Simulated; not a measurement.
Molecular dynamics of WH7 (part 1 of 5)

The run: molecular dynamics of WH7, multiplicity 2. Method and program: UKS r2SCAN/def2-SVP.

It belongs to a series of runs on one base structure; here: dynamics from the highest image of the converged band. Figures and captions count atoms from 1; the log counts them from 0 in places.

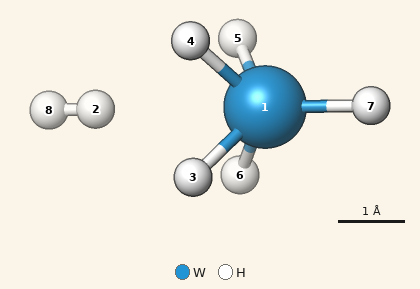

**Figure 1.** The structure as given in the input (ball-and-stick view, seen at a tilt; atoms are numbered from 1 in the order of the input). Sticks mark near contacts. Bond lengths as drawn: H–H 0.76 Å and H–W 1.69 to 1.73 Å.

Input file
```yaml
crystal:
  periodic: [false, false, false]
  atoms:
    - { symbol: W, position_ang: [-0.000446, -0.002352, -0.580956] }
    - { symbol: H, position_ang: [-0.002165, 0.00673, 2.189169] }
    - { symbol: H, position_ang: [1.479524, -0.00323, 0.232799] }
    - { symbol: H, position_ang: [0.000893, 1.480004, 0.22878] }
    - { symbol: H, position_ang: [-1.480238, -0.000576, 0.233629] }
    - { symbol: H, position_ang: [0.001715, -1.479752, 0.237633] }
    - { symbol: H, position_ang: [-0.000995, -0.007475, -2.310433] }
    - { symbol: H, position_ang: [0.001712, 0.006651, 2.94938] }
magnetization:
  spin_polarized: true
  initial_magnetization: 1
basis:
  gaussian: { orbitals: def2-SVP }
hamiltonian:
  xc: r2scan
md:
  timestep: 0.5
  n_steps: 200
  ensemble: nve
  temperature: 300.0
  initial_velocities: maxwell_boltzmann
  seed: 6953
```

Launch command:
```bash
dft run input.yaml --threads 2 --pin off --max-ram 3072MiB --backend cpu --events-out ev --progress --plain --runs-dir out
```

Log
```
Engine: dft, x86_64-unknown-linux-gnu
Functional definition: r2SCAN
  parameter k0 = 0.174
  parameter k1 = 0.065
  parameter a1 = 4.9479
  exchange = r2scan_x(k0 = k0, k1 = k1, a1 = a1)
  correlation = r2scan_c
713 factors; their error is unknown
mean field evaluation 1: about -1935.0271 eV, gradient 1.2e1 eV
mean field evaluation 2: about -1934.9882 eV, gradient 1.4e1 eV
mean field evaluation 4: about -1935.9294 eV, gradient 2.8e0 eV
mean field evaluation 8: about -1935.9751 eV, gradient 1.0e-1 eV
mean field evaluation 16: about -1935.9440 eV, gradient 7.8e-4 eV
mean field -1935.94404176 eV, -71.1446313046 hartree, gradient 1.2e-5 eV, S^2 0.768254; 0 other end points of the search recorded, 0 dependent functions left out
the calculation of the forces begins
reference -1935.94406046 eV, -71.1446319918 hartree; 11, 10 occupied and 56, 57 virtual orbitals, 713 factors
md step     0: t =     0.00 fs  T =   300.0 K  F+E_penalty+E_count = -1935.94404176 eV  E_kin = 0.232668 eV  conserved = -1935.71137376 eV  (33 SCF iters)
these checks for a lower state are left out or cut short: starts, cluster_reference, orbital_swaps, neighbouring_geometries, increment
713 factors; their error is unknown
mean field -1935.94068687 eV, -71.1445080149 hartree, gradient 1.8e-5 eV, S^2 0.768160; 0 other end points of the search recorded, 0 dependent functions left out
the calculation of the forces begins
reference -1935.94070561 eV, -71.1445087036 hartree; 11, 10 occupied and 56, 57 virtual orbitals, 713 factors
md step     1: t =     0.50 fs  T =   295.8 K  F+E_penalty+E_count = -1935.94068687 eV  E_kin = 0.229373 eV  conserved = -1935.71131360 eV  (33 SCF iters)
[... from here on the SCF iterations and repeated set-up lines of each step are left out, up to the last step ...]
md step     2: t =     1.00 fs  T =   284.0 K  F+E_penalty+E_count = -1935.93145205 eV  E_kin = 0.220293 eV  conserved = -1935.71115929 eV  (34 SCF iters)
md step     3: t =     1.50 fs  T =   267.9 K  F+E_penalty+E_count = -1935.91875355 eV  E_kin = 0.207769 eV  conserved = -1935.71098449 eV  (36 SCF iters)
md step     4: t =     2.00 fs  T =   250.8 K  F+E_penalty+E_count = -1935.90534135 eV  E_kin = 0.194486 eV  conserved = -1935.71085519 eV  (36 SCF iters)
md step     5: t =     2.50 fs  T =   235.2 K  F+E_penalty+E_count = -1935.89325153 eV  E_kin = 0.182445 eV  conserved = -1935.71080656 eV  (36 SCF iters)
md step     6: t =     3.00 fs  T =   222.3 K  F+E_penalty+E_count = -1935.88324495 eV  E_kin = 0.172411 eV  conserved = -1935.71083416 eV  (37 SCF iters)
md step     7: t =     3.50 fs  T =   211.4 K  F+E_penalty+E_count = -1935.87488319 eV  E_kin = 0.163987 eV  conserved = -1935.71089619 eV  (36 SCF iters)
md step     8: t =     4.00 fs  T =   201.5 K  F+E_penalty+E_count = -1935.86719619 eV  E_kin = 0.156266 eV  conserved = -1935.71093004 eV  (37 SCF iters)
md step     9: t =     4.50 fs  T =   191.8 K  F+E_penalty+E_count = -1935.85965377 eV  E_kin = 0.148765 eV  conserved = -1935.71088836 eV  (37 SCF iters)
md step    10: t =     5.00 fs  T =   183.2 K  F+E_penalty+E_count = -1935.85287007 eV  E_kin = 0.142088 eV  conserved = -1935.71078225 eV  (36 SCF iters)
md step    11: t =     5.50 fs  T =   177.6 K  F+E_penalty+E_count = -1935.84840949 eV  E_kin = 0.137719 eV  conserved = -1935.71069043 eV  (37 SCF iters)
md step    12: t =     6.00 fs  T =   176.5 K  F+E_penalty+E_count = -1935.84759646 eV  E_kin = 0.136892 eV  conserved = -1935.71070425 eV  (37 SCF iters)
md step    13: t =     6.50 fs  T =   179.7 K  F+E_penalty+E_count = -1935.85017758 eV  E_kin = 0.139336 eV  conserved = -1935.71084170 eV  (37 SCF iters)
md step    14: t =     7.00 fs  T =   184.4 K  F+E_penalty+E_count = -1935.85407024 eV  E_kin = 0.143047 eV  conserved = -1935.71102357 eV  (37 SCF iters)
md step    15: t =     7.50 fs  T =   187.5 K  F+E_penalty+E_count = -1935.85653346 eV  E_kin = 0.145393 eV  conserved = -1935.71114084 eV  (37 SCF iters)
md step    16: t =     8.00 fs  T =   186.5 K  F+E_penalty+E_count = -1935.85579992 eV  E_kin = 0.144663 eV  conserved = -1935.71113695 eV  (37 SCF iters)
md step    17: t =     8.50 fs  T =   181.7 K  F+E_penalty+E_count = -1935.85194992 eV  E_kin = 0.140917 eV  conserved = -1935.71103265 eV  (37 SCF iters)
md step    18: t =     9.00 fs  T =   175.0 K  F+E_penalty+E_count = -1935.84662592 eV  E_kin = 0.135733 eV  conserved = -1935.71089325 eV  (35 SCF iters)
md step    19: t =     9.50 fs  T =   169.2 K  F+E_penalty+E_count = -1935.84203252 eV  E_kin = 0.131247 eV  conserved = -1935.71078535 eV  (37 SCF iters)
md step    20: t =    10.00 fs  T =   166.5 K  F+E_penalty+E_count = -1935.83988619 eV  E_kin = 0.129138 eV  conserved = -1935.71074861 eV  (38 SCF iters)
md step    21: t =    10.50 fs  T =   167.6 K  F+E_penalty+E_count = -1935.84077513 eV  E_kin = 0.129990 eV  conserved = -1935.71078555 eV  (37 SCF iters)
md step    22: t =    11.00 fs  T =   171.8 K  F+E_penalty+E_count = -1935.84411606 eV  E_kin = 0.133254 eV  conserved = -1935.71086228 eV  (38 SCF iters)
md step    23: t =    11.50 fs  T =   177.6 K  F+E_penalty+E_count = -1935.84869461 eV  E_kin = 0.137774 eV  conserved = -1935.71092100 eV  (37 SCF iters)
md step    24: t =    12.00 fs  T =   183.9 K  F+E_penalty+E_count = -1935.85357044 eV  E_kin = 0.142661 eV  conserved = -1935.71090930 eV  (37 SCF iters)
md step    25: t =    12.50 fs  T =   190.9 K  F+E_penalty+E_count = -1935.85887219 eV  E_kin = 0.148051 eV  conserved = -1935.71082114 eV  (37 SCF iters)
md step    26: t =    13.00 fs  T =   200.0 K  F+E_penalty+E_count = -1935.86586303 eV  E_kin = 0.155142 eV  conserved = -1935.71072062 eV  (37 SCF iters)
md step    27: t =    13.50 fs  T =   213.1 K  F+E_penalty+E_count = -1935.87597283 eV  E_kin = 0.165267 eV  conserved = -1935.71070602 eV  (37 SCF iters)
md step    28: t =    14.00 fs  T =   230.2 K  F+E_penalty+E_count = -1935.88935120 eV  E_kin = 0.178523 eV  conserved = -1935.71082791 eV  (37 SCF iters)
md step    29: t =    14.50 fs  T =   249.0 K  F+E_penalty+E_count = -1935.90414124 eV  E_kin = 0.193104 eV  conserved = -1935.71103758 eV  (37 SCF iters)
md step    30: t =    15.00 fs  T =   265.6 K  F+E_penalty+E_count = -1935.91720191 eV  E_kin = 0.205976 eV  conserved = -1935.71122636 eV  (37 SCF iters)
md step    31: t =    15.50 fs  T =   276.5 K  F+E_penalty+E_count = -1935.92572002 eV  E_kin = 0.214410 eV  conserved = -1935.71131024 eV  (37 SCF iters)
md step    32: t =    16.00 fs  T =   280.1 K  F+E_penalty+E_count = -1935.92847685 eV  E_kin = 0.217199 eV  conserved = -1935.71127820 eV  (37 SCF iters)
md step    33: t =    16.50 fs  T =   277.0 K  F+E_penalty+E_count = -1935.92604277 eV  E_kin = 0.214867 eV  conserved = -1935.71117601 eV  (37 SCF iters)
md step    34: t =    17.00 fs  T =   269.5 K  F+E_penalty+E_count = -1935.92008281 eV  E_kin = 0.209016 eV  conserved = -1935.71106647 eV  (36 SCF iters)
md step    35: t =    17.50 fs  T =   259.7 K  F+E_penalty+E_count = -1935.91237202 eV  E_kin = 0.201375 eV  conserved = -1935.71099681 eV  (36 SCF iters)
md step    36: t =    18.00 fs  T =   248.9 K  F+E_penalty+E_count = -1935.90403495 eV  E_kin = 0.193051 eV  conserved = -1935.71098398 eV  (36 SCF iters)
md step    37: t =    18.50 fs  T =   237.6 K  F+E_penalty+E_count = -1935.89527000 eV  E_kin = 0.184259 eV  conserved = -1935.71101119 eV  (34 SCF iters)
md step    38: t =    19.00 fs  T =   225.1 K  F+E_penalty+E_count = -1935.88562064 eV  E_kin = 0.174587 eV  conserved = -1935.71103381 eV  (36 SCF iters)
md step    39: t =    19.50 fs  T =   211.1 K  F+E_penalty+E_count = -1935.87468463 eV  E_kin = 0.163685 eV  conserved = -1935.71099923 eV  (36 SCF iters)
md step    40: t =    20.00 fs  T =   196.0 K  F+E_penalty+E_count = -1935.86292746 eV  E_kin = 0.152044 eV  conserved = -1935.71088306 eV  (36 SCF iters)
md step    41: t =    20.50 fs  T =   182.2 K  F+E_penalty+E_count = -1935.85203857 eV  E_kin = 0.141315 eV  conserved = -1935.71072386 eV  (35 SCF iters)
md step    42: t =    21.00 fs  T =   172.4 K  F+E_penalty+E_count = -1935.84433920 eV  E_kin = 0.133724 eV  conserved = -1935.71061516 eV  (36 SCF iters)
md step    43: t =    21.50 fs  T =   168.6 K  F+E_penalty+E_count = -1935.84139734 eV  E_kin = 0.130759 eV  conserved = -1935.71063827 eV  (36 SCF iters)
md step    44: t =    22.00 fs  T =   170.3 K  F+E_penalty+E_count = -1935.84285033 eV  E_kin = 0.132063 eV  conserved = -1935.71078759 eV  (36 SCF iters)
md step    45: t =    22.50 fs  T =   174.7 K  F+E_penalty+E_count = -1935.84649534 eV  E_kin = 0.135524 eV  conserved = -1935.71097110 eV  (35 SCF iters)
md step    46: t =    23.00 fs  T =   178.6 K  F+E_penalty+E_count = -1935.84963831 eV  E_kin = 0.138552 eV  conserved = -1935.71108675 eV  (37 SCF iters)
md step    47: t =    23.50 fs  T =   179.9 K  F+E_penalty+E_count = -1935.85061166 eV  E_kin = 0.139520 eV  conserved = -1935.71109207 eV  (37 SCF iters)
md step    48: t =    24.00 fs  T =   178.5 K  F+E_penalty+E_count = -1935.84942369 eV  E_kin = 0.138410 eV  conserved = -1935.71101407 eV  (37 SCF iters)
md step    49: t =    24.50 fs  T =   175.9 K  F+E_penalty+E_count = -1935.84736322 eV  E_kin = 0.136450 eV  conserved = -1935.71091325 eV  (37 SCF iters)
md step    50: t =    25.00 fs  T =   174.3 K  F+E_penalty+E_count = -1935.84606236 eV  E_kin = 0.135217 eV  conserved = -1935.71084552 eV  (37 SCF iters)
md step    51: t =    25.50 fs  T =   175.1 K  F+E_penalty+E_count = -1935.84660946 eV  E_kin = 0.135770 eV  conserved = -1935.71083950 eV  (37 SCF iters)
md step    52: t =    26.00 fs  T =   178.2 K  F+E_penalty+E_count = -1935.84908897 eV  E_kin = 0.138201 eV  conserved = -1935.71088835 eV  (36 SCF iters)
md step    53: t =    26.50 fs  T =   182.7 K  F+E_penalty+E_count = -1935.85268675 eV  E_kin = 0.141733 eV  conserved = -1935.71095365 eV  (36 SCF iters)
md step    54: t =    27.00 fs  T =   187.4 K  F+E_penalty+E_count = -1935.85631101 eV  E_kin = 0.145333 eV  conserved = -1935.71097791 eV  (37 SCF iters)
md step    55: t =    27.50 fs  T =   191.6 K  F+E_penalty+E_count = -1935.85949376 eV  E_kin = 0.148578 eV  conserved = -1935.71091623 eV  (36 SCF iters)
md step    56: t =    28.00 fs  T =   196.4 K  F+E_penalty+E_count = -1935.86307127 eV  E_kin = 0.152294 eV  conserved = -1935.71077700 eV  (35 SCF iters)
md step    57: t =    28.50 fs  T =   204.2 K  F+E_penalty+E_count = -1935.86903847 eV  E_kin = 0.158400 eV  conserved = -1935.71063855 eV  (37 SCF iters)
md step    58: t =    29.00 fs  T =   217.6 K  F+E_penalty+E_count = -1935.87937979 eV  E_kin = 0.168777 eV  conserved = -1935.71060319 eV  (37 SCF iters)
md step    59: t =    29.50 fs  T =   237.1 K  F+E_penalty+E_count = -1935.89457184 eV  E_kin = 0.183859 eV  conserved = -1935.71071290 eV  (37 SCF iters)
md step    60: t =    30.00 fs  T =   260.5 K  F+E_penalty+E_count = -1935.91298047 eV  E_kin = 0.202072 eV  conserved = -1935.71090854 eV  (37 SCF iters)
md step    61: t =    30.50 fs  T =   284.5 K  F+E_penalty+E_count = -1935.93172054 eV  E_kin = 0.220638 eV  conserved = -1935.71108226 eV  (36 SCF iters)
md step    62: t =    31.00 fs  T =   305.7 K  F+E_penalty+E_count = -1935.94824431 eV  E_kin = 0.237084 eV  conserved = -1935.71116047 eV  (36 SCF iters)
md step    63: t =    31.50 fs  T =   322.7 K  F+E_penalty+E_count = -1935.96144432 eV  E_kin = 0.250302 eV  conserved = -1935.71114202 eV  (36 SCF iters)
md step    64: t =    32.00 fs  T =   336.0 K  F+E_penalty+E_count = -1935.97168875 eV  E_kin = 0.260612 eV  conserved = -1935.71107634 eV  (36 SCF iters)
md step    65: t =    32.50 fs  T =   346.9 K  F+E_penalty+E_count = -1935.98006881 eV  E_kin = 0.269046 eV  conserved = -1935.71102258 eV  (37 SCF iters)
md step    66: t =    33.00 fs  T =   356.5 K  F+E_penalty+E_count = -1935.98747564 eV  E_kin = 0.276458 eV  conserved = -1935.71101742 eV  (37 SCF iters)
md step    67: t =    33.50 fs  T =   364.8 K  F+E_penalty+E_count = -1935.99400753 eV  E_kin = 0.282944 eV  conserved = -1935.71106351 eV  (37 SCF iters)
md step    68: t =    34.00 fs  T =   371.1 K  F+E_penalty+E_count = -1935.99891768 eV  E_kin = 0.287786 eV  conserved = -1935.71113182 eV  (37 SCF iters)
md step    69: t =    34.50 fs  T =   373.8 K  F+E_penalty+E_count = -1936.00109250 eV  E_kin = 0.289925 eV  conserved = -1935.71116771 eV  (37 SCF iters)
md step    70: t =    35.00 fs  T =   372.4 K  F+E_penalty+E_count = -1935.99991310 eV  E_kin = 0.288794 eV  conserved = -1935.71111905 eV  (37 SCF iters)
md step    71: t =    35.50 fs  T =   367.6 K  F+E_penalty+E_count = -1935.99606460 eV  E_kin = 0.285091 eV  conserved = -1935.71097370 eV  (37 SCF iters)
md step    72: t =    36.00 fs  T =   362.2 K  F+E_penalty+E_count = -1935.99169843 eV  E_kin = 0.280908 eV  conserved = -1935.71079008 eV  (37 SCF iters)
md step    73: t =    36.50 fs  T =   359.6 K  F+E_penalty+E_count = -1935.98954871 eV  E_kin = 0.278876 eV  conserved = -1935.71067303 eV  (37 SCF iters)
md step    74: t =    37.00 fs  T =   361.9 K  F+E_penalty+E_count = -1935.99136700 eV  E_kin = 0.280668 eV  conserved = -1935.71069939 eV  (37 SCF iters)
md step    75: t =    37.50 fs  T =   368.7 K  F+E_penalty+E_count = -1935.99681222 eV  E_kin = 0.285965 eV  conserved = -1935.71084711 eV  (37 SCF iters)
md step    76: t =    38.00 fs  T =   377.5 K  F+E_penalty+E_count = -1936.00376371 eV  E_kin = 0.292746 eV  conserved = -1935.71101775 eV  (35 SCF iters)
md step    77: t =    38.50 fs  T =   385.1 K  F+E_penalty+E_count = -1936.00975740 eV  E_kin = 0.298637 eV  conserved = -1935.71112029 eV  (37 SCF iters)
md step    78: t =    39.00 fs  T =   389.7 K  F+E_penalty+E_count = -1936.01334362 eV  E_kin = 0.302214 eV  conserved = -1935.71112918 eV  (37 SCF iters)
md step    79: t =    39.50 fs  T =   391.2 K  F+E_penalty+E_count = -1936.01448956 eV  E_kin = 0.303409 eV  conserved = -1935.71108059 eV  (37 SCF iters)
md step    80: t =    40.00 fs  T =   390.7 K  F+E_penalty+E_count = -1936.01404170 eV  E_kin = 0.303009 eV  conserved = -1935.71103316 eV  (37 SCF iters)
md step    81: t =    40.50 fs  T =   389.1 K  F+E_penalty+E_count = -1936.01281584 eV  E_kin = 0.301783 eV  conserved = -1935.71103244 eV  (37 SCF iters)
md step    82: t =    41.00 fs  T =   386.5 K  F+E_penalty+E_count = -1936.01087478 eV  E_kin = 0.299782 eV  conserved = -1935.71109231 eV  (36 SCF iters)
md step    83: t =    41.50 fs  T =   381.8 K  F+E_penalty+E_count = -1936.00730043 eV  E_kin = 0.296109 eV  conserved = -1935.71119157 eV  (37 SCF iters)
md step    84: t =    42.00 fs  T =   373.0 K  F+E_penalty+E_count = -1936.00054204 eV  E_kin = 0.289264 eV  conserved = -1935.71127779 eV  (37 SCF iters)
md step    85: t =    42.50 fs  T =   358.4 K  F+E_penalty+E_count = -1935.98925013 eV  E_kin = 0.277962 eV  conserved = -1935.71128764 eV  (37 SCF iters)
md step    86: t =    43.00 fs  T =   337.9 K  F+E_penalty+E_count = -1935.97326307 eV  E_kin = 0.262080 eV  conserved = -1935.71118331 eV  (37 SCF iters)
md step    87: t =    43.50 fs  T =   313.5 K  F+E_penalty+E_count = -1935.95416774 eV  E_kin = 0.243176 eV  conserved = -1935.71099165 eV  (37 SCF iters)
md step    88: t =    44.00 fs  T =   288.9 K  F+E_penalty+E_count = -1935.93486380 eV  E_kin = 0.224056 eV  conserved = -1935.71080777 eV  (37 SCF iters)
md step    89: t =    44.50 fs  T =   267.4 K  F+E_penalty+E_count = -1935.91813595 eV  E_kin = 0.207404 eV  conserved = -1935.71073203 eV  (37 SCF iters)
md step    90: t =    45.00 fs  T =   250.6 K  F+E_penalty+E_count = -1935.90516470 eV  E_kin = 0.194376 eV  conserved = -1935.71078843 eV  (37 SCF iters)
md step    91: t =    45.50 fs  T =   237.6 K  F+E_penalty+E_count = -1935.89516508 eV  E_kin = 0.184258 eV  conserved = -1935.71090676 eV  (37 SCF iters)
md step    92: t =    46.00 fs  T =   226.2 K  F+E_penalty+E_count = -1935.88640683 eV  E_kin = 0.175417 eV  conserved = -1935.71099017 eV  (37 SCF iters)
md step    93: t =    46.50 fs  T =   214.9 K  F+E_penalty+E_count = -1935.87765640 eV  E_kin = 0.166666 eV  conserved = -1935.71099064 eV  (37 SCF iters)
md step    94: t =    47.00 fs  T =   203.7 K  F+E_penalty+E_count = -1935.86892002 eV  E_kin = 0.157991 eV  conserved = -1935.71092852 eV  (37 SCF iters)
md step    95: t =    47.50 fs  T =   193.8 K  F+E_penalty+E_count = -1935.86116826 eV  E_kin = 0.150309 eV  conserved = -1935.71085938 eV  (34 SCF iters)
md step    96: t =    48.00 fs  T =   186.5 K  F+E_penalty+E_count = -1935.85548919 eV  E_kin = 0.144654 eV  conserved = -1935.71083478 eV  (37 SCF iters)
md step    97: t =    48.50 fs  T =   182.3 K  F+E_penalty+E_count = -1935.85227667 eV  E_kin = 0.141398 eV  conserved = -1935.71087832 eV  (36 SCF iters)
md step    98: t =    49.00 fs  T =   180.4 K  F+E_penalty+E_count = -1935.85085216 eV  E_kin = 0.139875 eV  conserved = -1935.71097746 eV  (36 SCF iters)
md step    99: t =    49.50 fs  T =   178.7 K  F+E_penalty+E_count = -1935.84966503 eV  E_kin = 0.138578 eV  conserved = -1935.71108666 eV  (35 SCF iters)
md step   100: t =    50.00 fs  T =   175.2 K  F+E_penalty+E_count = -1935.84702307 eV  E_kin = 0.135882 eV  conserved = -1935.71114127 eV  (35 SCF iters)
md step   101: t =    50.50 fs  T =   168.9 K  F+E_penalty+E_count = -1935.84210651 eV  E_kin = 0.131018 eV  conserved = -1935.71108839 eV  (35 SCF iters)
md step   102: t =    51.00 fs  T =   161.0 K  F+E_penalty+E_count = -1935.83576391 eV  E_kin = 0.124835 eV  conserved = -1935.71092882 eV  (36 SCF iters)
md step   103: t =    51.50 fs  T =   154.4 K  F+E_penalty+E_count = -1935.83046102 eV  E_kin = 0.119723 eV  conserved = -1935.71073838 eV  (36 SCF iters)
md step   104: t =    52.00 fs  T =   152.8 K  F+E_penalty+E_count = -1935.82911034 eV  E_kin = 0.118482 eV  conserved = -1935.71062816 eV  (37 SCF iters)
md step   105: t =    52.50 fs  T =   158.3 K  F+E_penalty+E_count = -1935.83340150 eV  E_kin = 0.122742 eV  conserved = -1935.71065936 eV  (36 SCF iters)
md step   106: t =    53.00 fs  T =   170.3 K  F+E_penalty+E_count = -1935.84288794 eV  E_kin = 0.132095 eV  conserved = -1935.71079254 eV  (36 SCF iters)
md step   107: t =    53.50 fs  T =   186.5 K  F+E_penalty+E_count = -1935.85555988 eV  E_kin = 0.144631 eV  conserved = -1935.71092849 eV  (36 SCF iters)
md step   108: t =    54.00 fs  T =   204.1 K  F+E_penalty+E_count = -1935.86931917 eV  E_kin = 0.158326 eV  conserved = -1935.71099293 eV  (35 SCF iters)
md step   109: t =    54.50 fs  T =   222.0 K  F+E_penalty+E_count = -1935.88311941 eV  E_kin = 0.172138 eV  conserved = -1935.71098091 eV  (36 SCF iters)
md step   110: t =    55.00 fs  T =   240.0 K  F+E_penalty+E_count = -1935.89708600 eV  E_kin = 0.186147 eV  conserved = -1935.71093870 eV  (37 SCF iters)
md step   111: t =    55.50 fs  T =   259.0 K  F+E_penalty+E_count = -1935.91182999 eV  E_kin = 0.200906 eV  conserved = -1935.71092355 eV  (37 SCF iters)
md step   112: t =    56.00 fs  T =   279.3 K  F+E_penalty+E_count = -1935.92756020 eV  E_kin = 0.216588 eV  conserved = -1935.71097234 eV  (37 SCF iters)
md step   113: t =    56.50 fs  T =   299.7 K  F+E_penalty+E_count = -1935.94349639 eV  E_kin = 0.232409 eV  conserved = -1935.71108760 eV  (36 SCF iters)
md step   114: t =    57.00 fs  T =   317.9 K  F+E_penalty+E_count = -1935.95782555 eV  E_kin = 0.246589 eV  conserved = -1935.71123652 eV  (33 SCF iters)
md step   115: t =    57.50 fs  T =   331.2 K  F+E_penalty+E_count = -1935.96823248 eV  E_kin = 0.256874 eV  conserved = -1935.71135859 eV  (37 SCF iters)
```

Cost: the r2SCAN/def2-SVP dynamics run behind this (8 atoms in its input) needed 3.3 min of wall time on 2 threads of AMD EPYC 9B45 (Zen 5), with a peak memory of 0.2 GiB. The host was shared, so the time is rough. The program was a development build.
